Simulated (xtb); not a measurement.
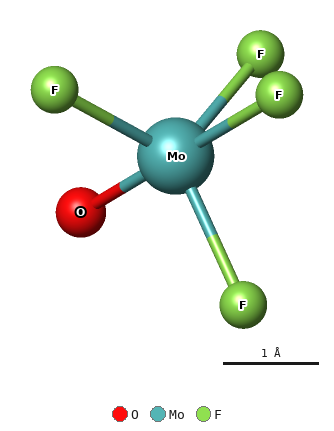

Figure 1. The input geometry (ball-and-stick view, seen at a tilt). Sticks mark near contacts. Bond lengths as drawn: F–Mo 1.76 to 1.78 Å and Mo–O 1.61 Å.

**Geometry relaxation, with input and output: MoOF$_{4}$ (part 1 of 2)**

System: MoOF$_{4}$, SMILES [O]=[Mo]([F])([F])([F])[F].
Method: GFN2-xTB (xtb 6.7.1 later snapshot).

The geometry comes from this level: GFN2-xTB.

The program's output:
```
* xtb version 6.7.1
   ID    Z sym.   atoms
    1    8 O      1
    2   42 Mo     2
    3    9 F      3-6

           -------------------------------------------------
          |                Calculation Setup                |
           -------------------------------------------------

          program call               : xtb geom.xyz --opt vtight --gfn2 --chrg 0
          coordinate file            : geom.xyz
          omp threads                :                     1

           -------------------------------------------------
          |                 G F N 2 - x T B                 |
           -------------------------------------------------

      * Hamiltonian:
        H0-scaling (s, p, d)           1.850000    2.230000    2.230000
        zeta-weighting                 0.500000
      * Dispersion:
        s8                             2.700000
        a1                             0.520000
        a2                             5.000000
        s9                             5.000000
      * Repulsion:
        kExp                           1.500000    1.000000
        rExp                           1.000000
      * Coulomb:
        alpha                          2.000000
        third order                    shell-resolved
        anisotropic                    true
        a3                             3.000000
        a5                             4.000000
        cn-shift                       1.200000
        cn-exp                         4.000000
        max-rad                        5.000000

          ...................................................
          :                      SETUP                      :
          :.................................................:
          :  # basis functions                  30          :
          :  # atomic orbitals                  29          :
          :  # shells                           13          :
          :  # electrons                        40          :
          :  max. iterations                   250          :
          :  Hamiltonian                  GFN2-xTB          :
          :  restarted?                      false          :
          :  GBSA solvation                  false          :
          :  PC potential                    false          :
          :  electronic temp.          300.0000000     K    :
          :  accuracy                    1.0000000          :
          :  -> integral cutoff          0.2500000E+02      :
          :  -> integral neglect         0.1000000E-07      :
          :  -> SCF convergence          0.1000000E-05 Eh   :
          :  -> wf. convergence          0.1000000E-03 e    :
          :  Broyden damping             0.4000000          :
          :  net charge                          0          :
          :  unpaired electrons                  0          :
          ...................................................

 iter      E             dE          RMSdq      gap      omega  full diag
   1    -25.2727649 -0.252728E+02  0.102E+01    4.65       0.0  T
   2    -25.2869786 -0.142137E-01  0.547E+00    4.84       1.0  T
   3    -25.3038691 -0.168905E-01  0.426E+00    3.92       1.0  T
   4    -25.3100613 -0.619213E-02  0.149E+00    4.05       1.0  T
   5    -25.3104166 -0.355325E-03  0.463E-01    4.07       1.0  T
   6    -25.3108481 -0.431538E-03  0.226E-01    3.98       1.0  T
   7    -25.3108814 -0.333071E-04  0.344E-02    4.03       1.2  T
   8    -25.3108817 -0.275984E-06  0.358E-02    4.02       1.1  T
   9    -25.3108821 -0.379331E-06  0.282E-03    4.02      14.5  T
  10    -25.3108821 -0.362161E-08  0.260E-03    4.02      15.7  T
  11    -25.3108821 -0.251950E-08  0.133E-03    4.02      30.7  T
  12    -25.3108821 -0.116230E-08  0.677E-05    4.02     603.1  T
  13    -25.3108821 -0.983036E-11  0.703E-05    4.02     580.6  T

   *** convergence criteria satisfied after 13 iterations ***

         #    Occupation            Energy/Eh            Energy/eV
      -------------------------------------------------------------
         1        2.0000           -0.9311659             -25.3383
       ...           ...                  ...                  ...
        14        2.0000           -0.5873322             -15.9821
        15        2.0000           -0.5528790             -15.0446
        16        2.0000           -0.5493522             -14.9486
        17        2.0000           -0.5492342             -14.9454
        18        2.0000           -0.5225481             -14.2193
        19        2.0000           -0.5224135             -14.2156
        20        2.0000           -0.5052626             -13.7489 (HOMO)
        21                         -0.3574338              -9.7263 (LUMO)
        22                         -0.3571453              -9.7184
        23                         -0.2952908              -8.0353
        24                         -0.2951997              -8.0328
        25                         -0.0701261              -1.9082
       ...                                ...                  ...
        29                          0.4583494              12.4723
      -------------------------------------------------------------
                  HL-Gap            0.1478288 Eh            4.0226 eV
             Fermi-level           -0.4313482 Eh          -11.7376 eV

 SCC (total)                   0 d,  0 h,  0 min,  0.004 sec
 SCC setup                      ...        0 min,  0.000 sec (  1.378%)
 Dispersion                     ...        0 min,  0.000 sec (  0.439%)
 classical contributions        ...        0 min,  0.000 sec (  0.107%)
 integral evaluation            ...        0 min,  0.000 sec ( 13.752%)
 iterations                     ...        0 min,  0.002 sec ( 60.957%)
 molecular gradient             ...        0 min,  0.001 sec ( 21.805%)
 printout                       ...        0 min,  0.000 sec (  1.309%)

         :::::::::::::::::::::::::::::::::::::::::::::::::::::
         ::                     SUMMARY                     ::
         :::::::::::::::::::::::::::::::::::::::::::::::::::::
         :: total energy             -25.254424070385 Eh    ::
         :: gradient norm              0.000426651309 Eh/a0 ::
         :: HOMO-LUMO gap              4.022626046158 eV    ::
         ::.................................................::
         :: SCC energy               -25.310881455989 Eh    ::
         :: -> isotropic ES            0.156420908587 Eh    ::
         :: -> anisotropic ES          0.000773597528 Eh    ::
         :: -> anisotropic XC          0.003179329785 Eh    ::
         :: -> dispersion             -0.003769102306 Eh    ::
         :: repulsion energy           0.056457385604 Eh    ::
         :: add. restraining           0.000000000000 Eh    ::
         :: total charge              -0.000000000000 e     ::
         :::::::::::::::::::::::::::::::::::::::::::::::::::::

      -----------------------------------------------------------
     |                   =====================                   |
     |                        A N C O P T                        |
     |                   =====================                   |
     |               Approximate Normal Coordinate               |
     |                Rational Function Optimizer                |
      -----------------------------------------------------------

          ...................................................
          :                      SETUP                      :
          :.................................................:
          :   optimization level         verytight          :
          :   max. optcycles                   200          :
          :   ANC micro-cycles                  20          :
          :   degrees of freedom                12          :
          :.................................................:
          :   RF solver                   davidson          :
          :   write xtbopt.log                true          :
          :   linear?                        false          :
          :   energy convergence         0.1000000E-06 Eh   :
          :   grad. convergence          0.2000000E-03 Eh/α :
          :   maximum RF displ.          1.0000000          :
          :   Hlow (freq-cutoff)         0.1000000E-01      :
          :   Hmax (freq-cutoff)         5.0000000          :
          :   S6 in model hess.         20.0000000          :
          ...................................................

generating ANC from exact Hessian ...
Using Lindh-Hessian (1995)
 Shifting diagonal of input Hessian by    0.0000000000000000
 Lowest  eigenvalues of input Hessian
    0.000000    0.000000    0.000000    0.000000    0.000000    0.000000
    0.037318    0.047258    0.075459    0.080997    0.089532    0.097573
    0.167020    0.435780    0.576827    1.148634    1.229993    1.977635
 Highest eigenvalues
    0.167020    0.435780    0.576827    1.148634    1.229993    1.977635

........................................................................
.............................. CYCLE    1 ..............................
........................................................................

 iter      E             dE          RMSdq      gap      omega  full diag
   1    -25.3108821 -0.253109E+02  0.290E-05    4.02       0.0  T
   2    -25.3108821 -0.639488E-13  0.366E-05    4.02    1114.8  T
   3    -25.3108821 -0.632383E-12  0.333E-06    4.02   12269.1  T
     SCC iter.                  ...        0 min,  0.001 sec
     gradient                   ...        0 min,  0.001 sec
 * total energy  :   -25.2544241 Eh     change       -0.3623768E-11 Eh
   gradient norm :     0.0004265 Eh/α   predicted     0.0000000E+00 (-100.00%)
   displ. norm   :     0.0037227 α      lambda       -0.4892338E-06
   maximum displ.:     0.0033397 α      in ANC's #2, #7, #1, ...

........................................................................
.............................. CYCLE    2 ..............................
........................................................................

 iter      E             dE          RMSdq      gap      omega  full diag
   1    -25.3109373 -0.253109E+02  0.903E-03    4.03       0.0  T
   2    -25.3109373 -0.111556E-07  0.387E-03    4.02      10.5  T
   3    -25.3109373 -0.102272E-07  0.212E-03    4.03      19.2  T
   4    -25.3109373 -0.379499E-08  0.112E-03    4.03      36.5  T
   5    -25.3109373 -0.286157E-09  0.574E-04    4.03      71.2  T
   6    -25.3109373 -0.125070E-09  0.158E-04    4.03     258.5  T
     SCC iter.                  ...        0 min,  0.001 sec
     gradient                   ...        0 min,  0.001 sec
 * total energy  :   -25.2544246 Eh     change       -0.5756201E-06 Eh
   gradient norm :     0.0002068 Eh/α   predicted    -0.2448346E-06 ( -57.47%)
   displ. norm   :     0.0075791 α      lambda       -0.5572763E-06
   maximum displ.:     0.0069657 α      in ANC's #2, #1, #7, ...

........................................................................
.............................. CYCLE    3 ..............................
........................................................................

 iter      E             dE          RMSdq      gap      omega  full diag
   1    -25.3109717 -0.253110E+02  0.232E-02    4.03       0.0  T
   2    -25.3109718 -0.818087E-07  0.826E-03    4.03       4.9  T
   3    -25.3109718 -0.222997E-07  0.282E-03    4.03      14.5  T
   4    -25.3109718 -0.423510E-08  0.159E-03    4.03      25.7  T
   5    -25.3109718 -0.408154E-09  0.939E-04    4.03      43.5  T
   6    -25.3109718 -0.613660E-10  0.518E-04    4.03      78.9  T
     SCC iter.                  ...        0 min,  0.001 sec
     gradient                   ...        0 min,  0.001 sec
 * total energy  :   -25.2544251 Eh     change       -0.4372836E-06 Eh
   gradient norm :     0.0001335 Eh/α   predicted    -0.2785267E-06 ( -36.31%)
   displ. norm   :     0.0012528 α      lambda       -0.2822173E-07
   maximum displ.:     0.0011730 α      in ANC's #2, #5, #1, ...

........................................................................
.............................. CYCLE    4 ..............................
........................................................................

 iter      E             dE          RMSdq      gap      omega  full diag
   1    -25.3109563 -0.253110E+02  0.403E-03    4.03       0.0  T
   2    -25.3109563 -0.372038E-08  0.146E-03    4.03      27.9  T
   3    -25.3109563 -0.110833E-08  0.866E-04    4.03      47.1  T
   4    -25.3109563 -0.450111E-09  0.469E-04    4.03      87.1  T
     SCC iter.                  ...        0 min,  0.001 sec
     gradient                   ...        0 min,  0.001 sec
 * total energy  :   -25.2544251 Eh     change       -0.3126098E-07 Eh
   gradient norm :     0.0000932 Eh/α   predicted    -0.1536136E-07 ( -50.86%)
   displ. norm   :     0.0010901 α      lambda       -0.2187086E-07
   maximum displ.:     0.0010170 α      in ANC's #2, #7, #1, ...

   *** GEOMETRY OPTIMIZATION CONVERGED AFTER 4 ITERATIONS ***

------------------------------------------------------------------------
 total energy gain   :        -0.0000010 Eh       -0.0007 kcal/mol
 total RMSD          :         0.0050584 a0        0.0027 Å
 total power (kW/mol):        -0.0006854 (step)   -0.3340 (real)
------------------------------------------------------------------------
```

Time and hardware: the xtb run behind this (6 atoms in its input) took 0.03 s of wall time on one thread of Arm Neoverse V2. Launch command: `xtb geom.xyz --opt vtight --gfn2 --chrg 0 > run.log 2> xtb.err`. The host was shared, so the time is rough.
